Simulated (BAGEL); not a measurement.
# RI-MP2/def2-SVP (density fitting with cc-pvqz-jkfit) run of C4H6 (SMILES C=C1CC1)

What is the energy change on altering one bond length of C4H6 at RI-MP2/def2-SVP (density fitting with cc-pvqz-jkfit)? 

The results are computed with BAGEL 1.2.2.

2 further runs of the same task are left out: 2 set aside as unsound or not needed. Runs told in other sessions of the task aren't counted.

### Step 1. The molecule

C4H6: 10 atoms, total charge 0, spin state singlet. As SMILES, `C=C1CC1`. The shape is that of a PBE0-D4/def2-TZVP optimisation.

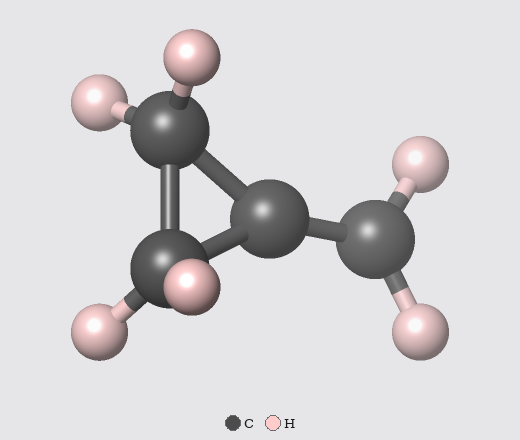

The structure, seen from a chosen angle (carbon dark grey, hydrogen pink).

### Step 2. A single-point energy at RI-MP2/def2-SVP (density fitting with cc-pvqz-jkfit)

Contents of input.json:

```json
{ "bagel" : [

{
  "title" : "molecule",
  "basis" : "svp",
  "df_basis" : "cc-pvqz-jkfit",
  "angstrom" : true,
  "geometry" : [
    { "atom" : "C", "xyz" : [   -1.246550,    0.749310,   -0.827290 ] },
    { "atom" : "C", "xyz" : [   -0.267200,    0.160900,   -0.177320 ] },
    { "atom" : "C", "xyz" : [    0.559730,   -1.024530,    0.014480 ] },
    { "atom" : "C", "xyz" : [    0.756050,    0.233700,    0.858730 ] },
    { "atom" : "H", "xyz" : [   -1.784520,    0.237140,   -1.617880 ] },
    { "atom" : "H", "xyz" : [   -1.546990,    1.765000,   -0.593050 ] },
    { "atom" : "H", "xyz" : [    0.122140,   -1.892780,    0.496620 ] },
    { "atom" : "H", "xyz" : [    1.316520,   -1.257730,   -0.727620 ] },
    { "atom" : "H", "xyz" : [    1.642590,    0.831980,    0.674530 ] },
    { "atom" : "H", "xyz" : [    0.448240,    0.197000,    1.898790 ] }
  ]
},
{
  "title" : "hf"
},
{
  "title" : "mp2",
  "ncore" : 4
}

]}
```

Run with:

```console
BAGEL_NUM_THREADS=1 BAGEL input.json > input.out
```

The program printed:

```text
* using 1 threads per process

  ===============================================================
  ===============================================================

  *** Geometry ***

  { "atom" : "C", "xyz" : [     -2.355638,      1.415991,     -1.563352 ] },
  { "atom" : "C", "xyz" : [     -0.504935,      0.304057,     -0.335086 ] },
  { "atom" : "C", "xyz" : [      1.057736,     -1.936081,      0.027363 ] },
  { "atom" : "C", "xyz" : [      1.428727,      0.441629,      1.622765 ] },
  { "atom" : "H", "xyz" : [     -3.372254,      0.448130,     -3.057350 ] },
  { "atom" : "H", "xyz" : [     -2.923387,      3.335367,     -1.120702 ] },
  { "atom" : "H", "xyz" : [      0.230811,     -3.576836,      0.938476 ] },
  { "atom" : "H", "xyz" : [      2.487862,     -2.376765,     -1.375003 ] },
  { "atom" : "H", "xyz" : [      3.104045,      1.572214,      1.274677 ] },
  { "atom" : "H", "xyz" : [      0.847051,      0.372276,      3.588193 ] },

  Number of auxiliary basis functions:      730

  Since a DF basis is specified, we compute 2- and 3-index integrals:
    o Being stored without compression. Storage requirement is 0.043 GB

  Number of basis functions:       86
  Number of electrons      :       30

    * METHOD: MOLECULE                             0.60

  *** RHF ***

  === Nuclear Repulsion ===
   109.8413280263

      * DIIS with orbital gradients will be used.

  === RHF iteration (svp) ===
      0       -154.64698371          0.01464624           0.09
      1       -154.76143676          0.00605102           0.09
      2       -154.77630776          0.00170154           0.09
      3       -154.77772067          0.00045525           0.09
      4       -154.77784179          0.00012631           0.10
      5       -154.77785310          0.00003039           0.09
      6       -154.77785433          0.00001348           0.09
      7       -154.77785450          0.00000413           0.09
      8       -154.77785452          0.00000105           0.09
      9       -154.77785452          0.00000028           0.09
     10       -154.77785452          0.00000010           0.09
     11       -154.77785452          0.00000004           0.09
     12       -154.77785452          0.00000001           0.09
     13       -154.77785452          0.00000000           0.10
    * SCF iteration converged.

    * Permanent dipole moment:
           (   -0.108501,     0.065273,    -0.072095) a.u.

    * METHOD: HF                                   1.48

  *** RHF ***

  === Nuclear Repulsion ===
   109.8413280263

      * DIIS with orbital gradients will be used.

  === RHF iteration (svp) ===
      0       -154.77785452          0.00000000           0.10
    * SCF iteration converged.

    * Permanent dipole moment:
           (   -0.108500,     0.065273,    -0.072095) a.u.

  === DF-MP2 calculation ===

    * freezing 4 orbitals
    * 3-index integral transformation done
    * assembly done

      MP2 correlation energy:   -0.5396714303      0.08

      MP2 total energy:       -155.3175259549

    * METHOD: MP2                                  0.31

  ===============================================================
```

It took 2.6 s on 1 thread of Arm Neoverse V1, shared host; peak memory 0.15 GiB.

### Step 3. The distorted shape, same level

Contents of calc.json:

```json
{ "bagel" : [

{
  "title" : "molecule",
  "basis" : "svp",
  "df_basis" : "cc-pvqz-jkfit",
  "angstrom" : "true",
  "geometry" : [
    { "atom" : "C", "xyz" : [      -1.115291,       1.009748,      -0.971912 ] },
    { "atom" : "C", "xyz" : [      -0.135941,       0.421338,      -0.321942 ] },
    { "atom" : "C", "xyz" : [       0.690989,      -0.764092,      -0.130142 ] },
    { "atom" : "C", "xyz" : [       0.887309,       0.494138,       0.714108 ] },
    { "atom" : "H", "xyz" : [      -1.653261,       0.497578,      -1.762502 ] },
    { "atom" : "H", "xyz" : [      -1.415731,       2.025438,      -0.737672 ] },
    { "atom" : "H", "xyz" : [       0.122140,      -1.892780,       0.496620 ] },
    { "atom" : "H", "xyz" : [       1.447779,      -0.997292,      -0.872242 ] },
    { "atom" : "H", "xyz" : [       1.773849,       1.092418,       0.529908 ] },
    { "atom" : "H", "xyz" : [       0.579499,       0.457438,       1.754168 ] }
  ]
},

{
  "title" : "hf",
  "charge" : 0
},

{
  "title" : "mp2",
  "charge" : 0,
  "ncore" : 4
}

]}
```

Run with:

```console
BAGEL_NUM_THREADS=1 BAGEL calc.json > calc.out
```

The program printed:

```text
* using 1 threads per process

  ===============================================================
  ===============================================================

  *** Geometry ***

  { "atom" : "C", "xyz" : [     -2.107595,      1.908147,     -1.836647 ] },
  { "atom" : "C", "xyz" : [     -0.256891,      0.796213,     -0.608382 ] },
  { "atom" : "C", "xyz" : [      1.305780,     -1.443925,     -0.245933 ] },
  { "atom" : "C", "xyz" : [      1.676771,      0.933785,      1.349469 ] },
  { "atom" : "H", "xyz" : [     -3.124211,      0.940286,     -3.330646 ] },
  { "atom" : "H", "xyz" : [     -2.675344,      3.827523,     -1.393998 ] },
  { "atom" : "H", "xyz" : [      0.230811,     -3.576836,      0.938476 ] },
  { "atom" : "H", "xyz" : [      2.735906,     -1.884609,     -1.648298 ] },
  { "atom" : "H", "xyz" : [      3.352089,      2.064371,      1.001381 ] },
  { "atom" : "H", "xyz" : [      1.095094,      0.864433,      3.314897 ] },

  Number of auxiliary basis functions:      730

  Since a DF basis is specified, we compute 2- and 3-index integrals:
    o Being stored without compression. Storage requirement is 0.043 GB

  Number of basis functions:       86
  Number of electrons      :       30

    * METHOD: MOLECULE                             0.60

  *** RHF ***

  === Nuclear Repulsion ===
   108.7146921155

      * DIIS with orbital gradients will be used.

  === RHF iteration (svp) ===
      0       -154.59829177          0.01478097           0.10
      1       -154.71657364          0.00643253           0.10
      2       -154.73401464          0.00177436           0.10
      3       -154.73566288          0.00050107           0.08
      4       -154.73581488          0.00014249           0.08
      5       -154.73583061          0.00003572           0.09
      6       -154.73583227          0.00001628           0.10
      7       -154.73583251          0.00000475           0.13
      8       -154.73583255          0.00000132           0.09
      9       -154.73583255          0.00000036           0.10
     10       -154.73583255          0.00000013           0.08
     11       -154.73583255          0.00000005           0.08
     12       -154.73583255          0.00000002           0.08
     13       -154.73583255          0.00000000           0.08
    * SCF iteration converged.

    * Permanent dipole moment:
           (   -0.114660,    -0.058419,    -0.034242) a.u.

    * METHOD: HF                                   1.52

  *** RHF ***

  === Nuclear Repulsion ===
   108.7146921155

      * DIIS with orbital gradients will be used.

  === RHF iteration (svp) ===
      0       -154.73583255          0.00000000           0.08
    * SCF iteration converged.

    * Permanent dipole moment:
           (   -0.114660,    -0.058419,    -0.034242) a.u.

  === DF-MP2 calculation ===

    * freezing 4 orbitals
    * 3-index integral transformation done
    * assembly done

      MP2 correlation energy:   -0.5438956691      0.07

      MP2 total energy:       -155.2797282162

    * METHOD: MP2                                  0.24

  ===============================================================
```

Run time: 2.5 s. Hardware: 1 thread of Arm Neoverse V1, shared host; peak memory 0.15 GiB.

### Step 4. Outcome

At RI-MP2/def2-SVP (density fitting with cc-pvqz-jkfit), 4 core orbitals frozen:

| quantity | value |
| --- | --- |
| first shape: total energy | -155.31753 Eh |
| first shape: correlation energy (4 core orbitals frozen) | -539.7 mEh |
| distorted shape: total energy | -155.27973 Eh |
| distorted shape: correlation energy (4 core orbitals frozen) | -543.9 mEh |
| energy change with the C3–H7 bond stretched from 1.085 to 1.411 Å | 1.029 eV |

**Reading.** With the C3–H7 bond stretched from 1.085 to 1.411 Å the energy rises by 1.03 eV (24 kcal/mol). The first shape isn't relaxed at this level, so the change isn't measured from a minimum.
